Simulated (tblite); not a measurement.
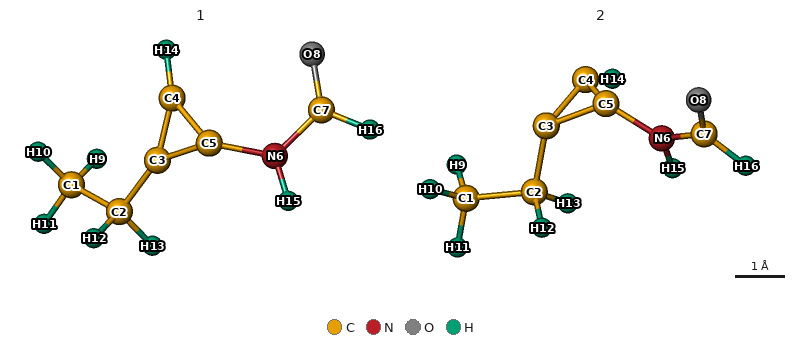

Two geometries of C6H8NO (multiplicity 2), drawn at one scale. One is the start of a relaxation, the other its converged end. A ball-and-stick model, seen at a tilt.

These are results of GFN2-xTB geometry optimisation, gas phase (tblite 0.8.0), not measurements. 

Which of the two is the end point?

Answer. Structure 1 is the relaxed one. O8 moves most after the best rigid fit: 2.25 Å. Largest moves by element: O 2.25 Å, H 1.83 Å, C 0.98 Å, N 0.66 Å. Near-neighbour distances that change, for instance: C4–C5 1.350 → 1.463 Å, C3–C4 1.407 → 1.328 Å, C3–C5 1.429 → 1.470 Å, C2–C3 1.497 → 1.465 Å. Bond angles that change, for instance: C2–C3–C4 123.4° → 149.7°, C2–C3–C5 125.5° → 147.4°, C5–C4–H14 126.1° → 146.5°. Groups turn about C5–N6 by about 105°. After 160 geometry steps the energy has fallen by 187.6 kJ/mol.

The GFN2-xTB geometry optimisation behind this (16 atoms in its input) took 0.72 s of wall time on one thread of Arm Neoverse V2, with a peak memory of 0.18 GiB. The host was shared with other jobs.
